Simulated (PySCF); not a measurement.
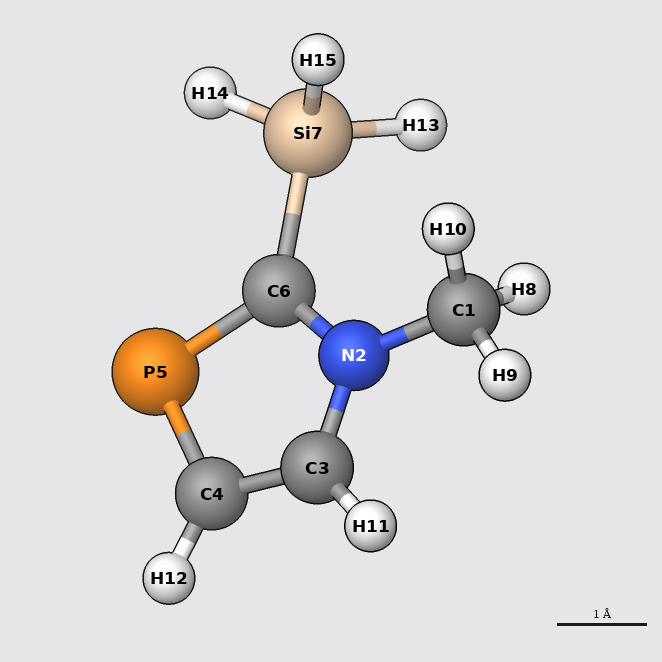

The view is orthographic, and the bar gives the scale. The geometry was computed by an optimisation with GFN2-xTB. No frequency run is at hand to confirm it as a minimum.

Reconstruct the coordinates (Å) as seen: x to the right, y up, z towards the viewer, origin at the mean of the atomic positions.

```xyz
15
C4H8NPSi
C    1.43   0.04   0.81
N    0.19  -0.48   0.30
C   -0.22  -1.75   0.53
C   -1.42  -2.04  -0.07
P   -2.05  -0.66  -0.95
C   -0.66   0.25  -0.47
Si  -0.33   2.04  -0.94
H    2.11   0.27  -0.01
H    1.90  -0.70   1.46
H    1.26   0.95   1.39
H    0.38  -2.41   1.12
H   -1.90  -3.00   0.00
H    0.95   2.13  -1.67
H   -1.43   2.49  -1.78
H   -0.21   2.87   0.27
```

The TDDFT CAM-B3LYP/def2-SVPD run behind this (15 atoms in its input) took 50 s of wall time on one thread of Arm Neoverse V1, with a peak memory of 0.97 GiB. The host was shared with other jobs, which can slow a run.
